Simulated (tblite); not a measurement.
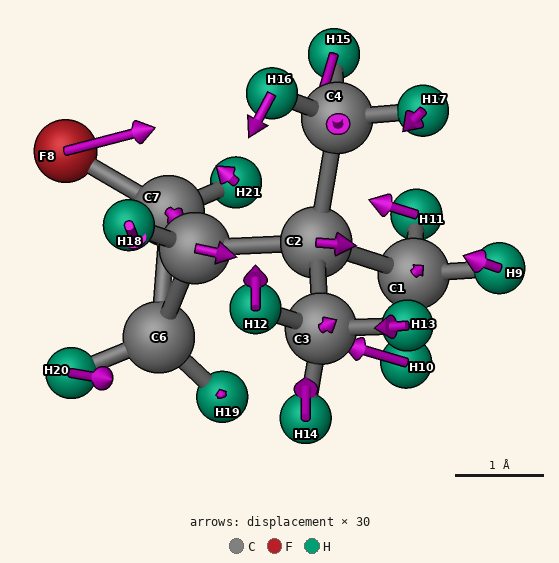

This is a relaxation of C$_{7}$H$_{13}$F. The starting structure is drawn; purple arrows show the displacements, 30 times their true length. The two geometries are superimposed by the best rigid fit.

The picture is a ball-and-stick view, seen from a free direction.

Computed with tblite 0.8.0, GFN2-xTB geometry optimisation, gas phase. 

Describe the change and its energy.

Over 19 geometry steps the energy falls by 0.050 eV. The atom that moves furthest after the best rigid fit is the F atom (0.041 Å). Largest moves by element: F 0.041 Å, H 0.034 Å, C 0.017 Å. Some distances before and after: C–H 1.110 → 1.087 Å, C–F 1.387 → 1.368 Å, C–H 1.075 → 1.088 Å, C–C 1.542 → 1.533 Å.

Timing: the GFN2-xTB geometry optimisation behind this (21 atoms in its input) needed 0.13 s of wall time on one thread of Arm Neoverse V1, with a peak memory of 0.18 GiB. The host was shared with other jobs, which can slow a run.
